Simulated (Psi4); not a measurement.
**C3H6 (propene): MP3/cc-pVDZ**

What is the vertical ionisation energy of C3H6 (propene) at MP3/cc-pVDZ? 

The calculation is run with Psi4 1.11.

1 further run of the same task is left out (set aside as unsound or not needed).

### Step 1. The system as given

C3H6 has 9 atoms, charge 0, and is taken as a singlet. As SMILES, `C=CC`. Geometry: relaxed at PBE0-D4/def2-TZVP.

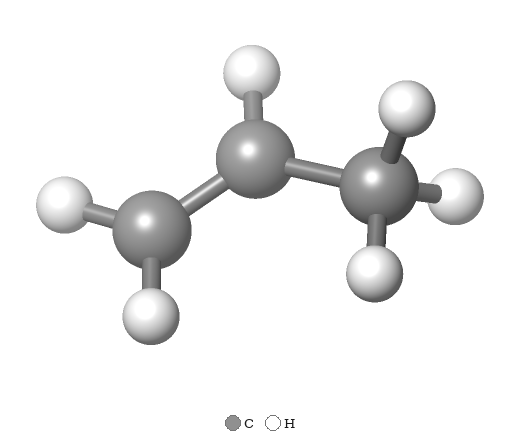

Viewed from a chosen angle; carbon grey, hydrogen white.

### Step 2. A single-point energy at MP3/cc-pVDZ

c3h6.xyz

```xyz
9
C3H6
C     -1.129400     0.554100    -0.580200
C      0.157600     0.266300    -0.447400
C      0.744900    -0.543600     0.656400
H     -1.864800     0.202700     0.137400
H     -1.495500     1.149800    -1.408200
H      0.857000     0.641500    -1.192300
H      1.261600    -1.425300     0.264300
H      1.490400     0.033400     1.212800
H     -0.021900    -0.879100     1.357300
```

calc.py

```python
import psi4

psi4.set_memory(1600000000)
psi4.set_num_threads(1)
psi4.set_output_file('output.dat', False)

with open('c3h6.xyz') as f:
    atoms = ''.join(f.readlines()[2:])
geom = psi4.geometry('0 1\n' + atoms + 'symmetry c1')

psi4.set_options({
    'puream': True,
    'e_convergence': 1e-09,
    'd_convergence': 1e-08,
    'scf_type': 'pk',
    'num_frozen_docc': 3,
    'mp_type': 'conv',
})

E = psi4.energy('mp3/cc-pVDZ')
print(f'mp3/cc-pVDZ energy: {E:.10f} Eh')
```

The run is started by

```
$ python calc.py
```

output.dat:

```text
[...]
  Running in c1 symmetry.
[...]
  Nuclear repulsion =   70.998120861376321
[...]
  Multiplicity = 1
[...]
  Nalpha       = 12
  Nbeta        = 12
[...]
    Number of basis functions: 72
[...]
   @RHF iter   1:  -116.99074381470638   -6.30340e-01   5.01794e-03 DIIS/ADIIS
[...]
   @RHF iter  11:  -117.08234690814632   -1.28324e-11   7.45152e-09 DIIS
[...]
    Orbital Energies [Eh]
    ---------------------
    Doubly Occupied:
       1A    -11.235083     2A    -11.227175     3A    -11.221763
       4A     -1.065870     5A     -0.932380     6A     -0.754284
       7A     -0.636982     8A     -0.581005     9A     -0.564979
      10A     -0.520720    11A     -0.487299    12A     -0.357691
[...]
  @RHF Final Energy:  -117.08234690814632
   => Energetics <=
    Nuclear Repulsion Energy =             70.9981208613763215
    One-Electron Energy =                -296.9904728874844295
    Two-Electron Energy =                 108.9100051179617878
    Total Energy =                       -117.0823469081463202
[...]
 Multipole Moments:
 ------------------------------------------------------------------------------------
     Multipole            Electronic (a.u.)      Nuclear  (a.u.)        Total (a.u.)
 ------------------------------------------------------------------------------------
 L = 1.  Multiply by 2.5417464519 to convert [e a0] to [Debye]
 Dipole X            :         -0.4172845            0.5462822            0.1289978
 Dipole Y            :          0.6138756           -0.6666794           -0.0528039
 Dipole Z            :         -0.8437354            0.8939091            0.0501737
 Magnitude           :                                                    0.1481421
[...]
	SCS-MP2 Total Energy (a.u.)        :  -117.50126614996037
	SOS-MP2 Total Energy (a.u.)        :  -117.50225472050069
[...]
	SOS-PI-MP2 Total Energy (a.u.)     :  -117.53455532145101
[...]
	MP2 Total Energy (a.u.)            :  -117.49928900887971
[...]
	SCS-MP3 Total Energy (a.u.)        :  -117.51033335177968
[...]
	MP3 Total Energy (a.u.)            :  -117.53555781615691
[...]
```

Standard output:

```text
mp3/cc-pVDZ energy: -117.5355578162 Eh
```

Run time: 11 s. Hardware: 1 thread of Intel Xeon Platinum 8259CL at 2.50GHz (Skylake/Cascade Lake), shared host; peak memory 0.42 GiB.

### Step 3. The doublet cation

input.dat

```
memory 1600 MB

molecule mol {
  1 2
  C     -1.129400     0.554100    -0.580200
  C      0.157600     0.266300    -0.447400
  C      0.744900    -0.543600     0.656400
  H     -1.864800     0.202700     0.137400
  H     -1.495500     1.149800    -1.408200
  H      0.857000     0.641500    -1.192300
  H      1.261600    -1.425300     0.264300
  H      1.490400     0.033400     1.212800
  H     -0.021900    -0.879100     1.357300
  units angstrom
  symmetry c1
}

set basis cc-pVDZ
set reference uhf
set puream true
set e_convergence 1e-09
set d_convergence 1e-08
set scf_type pk
set num_frozen_docc 3
set maxiter 100
set mp_type conv

energy("mp3")
```

The run is started by

```
$ psi4 input.dat output.dat -n 1
```

output.dat:

```text
[...]
  Running in c1 symmetry.
[...]
  Nuclear repulsion =   70.998120861376321
[...]
  Multiplicity = 2
[...]
  Nalpha       = 12
  Nbeta        = 11
[...]
    Number of basis functions: 72
[...]
   @UHF iter   1:  -116.70238232388401   -3.41979e-01   3.68253e-03 ADIIS/DIIS
[...]
   @UHF iter  15:  -116.77476039329315   -1.63425e-12   5.41290e-09 DIIS
[...]
   @S^2 Observed:                7.548770459E-01
[...]
    Orbital Energies [Eh]
    ---------------------
    Alpha Occupied:
       1A    -11.568255     2A    -11.553598     3A    -11.452564
       4A     -1.396411     5A     -1.202369     6A     -1.042090
       7A     -0.931758     8A     -0.869054     9A     -0.812871
      10A     -0.771258    11A     -0.749316    12A     -0.697426
    Alpha Virtual:
      13A     -0.132459    14A     -0.012844    15A      0.011719
      16A      0.034075    17A      0.067944    18A      0.081934
      19A      0.093522    20A      0.177500    21A      0.273067
      22A      0.333912    23A      0.360719    24A      0.368205
      25A      0.428182    26A      0.457396    27A      0.498323
[...]
  @UHF Final Energy:  -116.77476039329315
   => Energetics <=
    Nuclear Repulsion Energy =             70.9981208613763215
    One-Electron Energy =                -290.3440089606371544
    Two-Electron Energy =                 102.5711277059676831
    Total Energy =                       -116.7747603932931497
  UHF NO Occupations:
  HONO-2 :   10  A 1.9995101
  HONO-1 :   11  A 1.9988329
[...]
 Multipole Moments:
 ------------------------------------------------------------------------------------
     Multipole            Electronic (a.u.)      Nuclear  (a.u.)        Total (a.u.)
 ------------------------------------------------------------------------------------
 L = 1.  Multiply by 2.5417464519 to convert [e a0] to [Debye]
 Dipole X            :         -0.8883972            0.5462822           -0.3421150
 Dipole Y            :          0.9816025           -0.6666794            0.3149231
 Dipole Z            :         -1.2957413            0.8939091           -0.4018322
 Magnitude           :                                                    0.6145635
[...]
	SCS-MP2 Total Energy (a.u.)        :  -117.14132721448577
	SOS-MP2 Total Energy (a.u.)        :  -117.14322770351258
[...]
	SOS-PI-MP2 Total Energy (a.u.)     :  -117.17157134276022
[...]
	MP2 Total Energy (a.u.)            :  -117.13752623643217
[...]
	SCS-MP3 Total Energy (a.u.)        :  -117.15166056201984
[...]
	MP3 Total Energy (a.u.)            :  -117.17885962656845
[...]
```

Run time: 15 s. Hardware: 1 thread of Intel Xeon Platinum 8259CL at 2.50GHz (Skylake/Cascade Lake), shared host; peak memory 0.44 GiB.

### Step 4. What came out

At MP3/cc-pVDZ, 3 core orbitals frozen:

| quantity | value |
| --- | --- |
| singlet C3H6: total energy | -117.53556 Eh |
| singlet C3H6: HOMO energy (Hartree–Fock orbitals) | -9.73 eV |
| singlet C3H6: LUMO energy (Hartree–Fock orbitals) | 4.91 eV |
| singlet C3H6: HOMO–LUMO gap (Hartree–Fock orbitals) | 14.64 eV |
| singlet C3H6: correlation energy (3 core orbitals frozen) | -453.2 mEh |
| doublet cation: total energy | -117.17886 Eh |
| doublet cation: HOMO energy (Hartree–Fock orbitals) (highest over α and β) | -18.98 eV |
| doublet cation: LUMO energy (Hartree–Fock orbitals) (lowest over α and β) | -7.10 eV |
| doublet cation: correlation energy (3 core orbitals frozen) | -404.1 mEh |
| doublet cation: ⟨S²⟩ of the reference determinant | 0.755 |
| vertical ionisation energy (to the doublet cation) | 9.706 eV |

In words: Removing an electron at fixed nuclei costs 9.71 eV (224 kcal/mol).
